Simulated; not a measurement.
# Layer-resolved density of states of 1T-MnSeTe bilayer, like faces together

The density of states of 1T-MnSeTe bilayer, like faces together, projected onto the atoms of each layer (PBE-D3(BJ), 18 × 18 k-points in the plane). Symbols along the top name the layers, the dashed line is the Fermi level. The brightest or darkest 1 % of values share one colour.

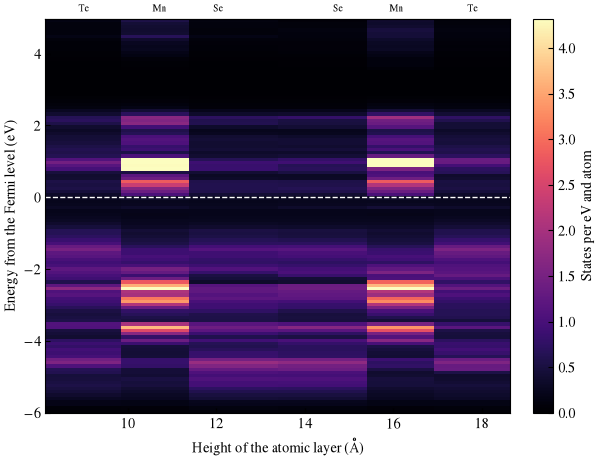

Within 1 eV of the Fermi level the Mn layer at 10.7 Å has the most states, 1.36 per eV and atom, and the Se layers at 12.0 and 14.7 Å the fewest, 0.42. Spin–orbit coupling is left out. The sheet is a model: the run doesn't tell whether it can be made.

Values given without a source come from calculations.

Measured cost: 85 s on 4 threads of Intel Xeon Platinum 8488C (Sapphire Rapids), shared host (SCF, bands and DOS, PBE-D3(BJ), spin-polarised, MnTeSe, 6 atoms, k-mesh 18×18×1, cutoff 420 eV).
